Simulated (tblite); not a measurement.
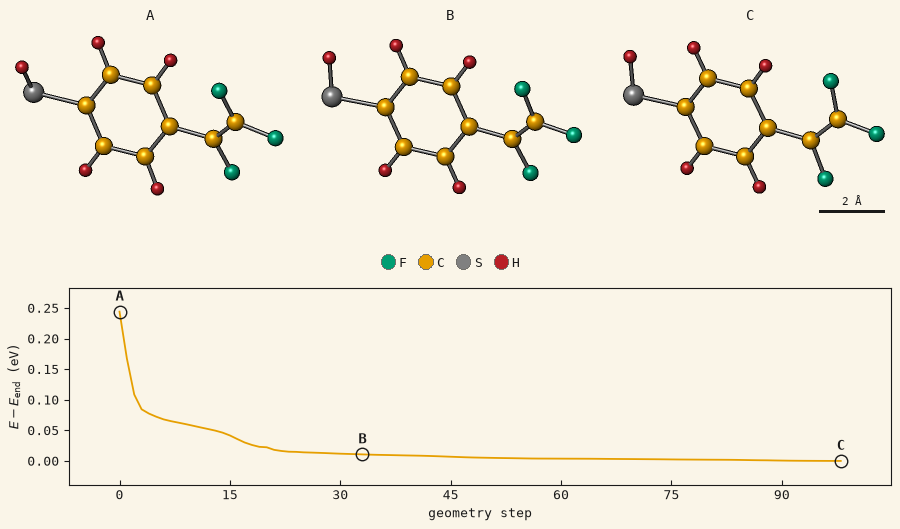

Frames of a relaxation of C8H5F3S, marked on the history of the run. A ball-and-stick model, seen at a tilt.

Theory: tblite 0.8.0, GFN2-xTB geometry optimisation, gas phase. 

**Describe the path.**

The energy falls by 0.244 eV in 98 geometry steps. The largest moves after the best rigid fit, 0.59 Å, are those of F and H atoms. Largest moves by element: F 0.59 Å, H 0.59 Å, C 0.23 Å, S 0.10 Å. Some distances before and after: C–F 1.365 → 1.326 Å, C–S 1.787 → 1.760 Å, C–C 1.479 → 1.455 Å, C–C 1.400 → 1.379 Å. Among the angles between lasting bonds that change: F–C–F 118.8° → 110.2°, F–C–C 118.9° → 124.1°, F–C–C 122.3° → 125.8°. Among other motions, torsion angles change about C–S by about 35°, C–C by about 20°. The run took 0.67 s on 1 thread of Arm Neoverse V2 (shared host). From step 0 to 33: an H atom moves most (0.47 Å), energy −0.233 eV. From step 33 to 98: an F atom moves most (0.47 Å), energy −0.011 eV.
